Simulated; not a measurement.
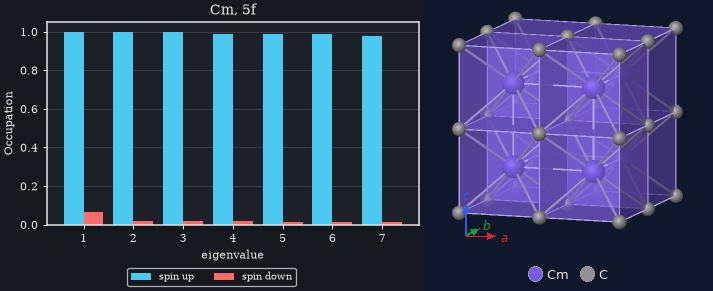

Eigenvalues of the local occupation matrix of the f shell (Löwdin-orthogonalised atomic projectors). The structure is drawn too.

The material is CmC, space group Pm-3m, 2 atoms in the cell, CsCl type.

DFT PBE+U, scalar-relativistic, plane waves, PAW, Ueff = 4 eV on Cm f, spin-polarised, 4×4×4 k mesh, 420 eV cutoff, Gaussian smearing of 0.05 eV.

### What configuration do these occupations show?

Counting eigenvalues over 0.6 as filled, Cm has 7 filled f states (f⁷), 7 up and 0 down; the eigenvalues sum to 7.1. The small eigenvalues come from mixing with neighbours' orbitals.

The run may have settled in a state above the lowest, so this need not be the ground state. The structure was built from a prototype or by substitution, so it need not be a known phase. The k mesh is coarse for this system. Spin-orbit coupling is left out, which matters for Cm.

Run time: the PBE+U single point behind this (2 atoms in its input) took 2.4 s on 4 threads (processor not recorded). The program was a development build.
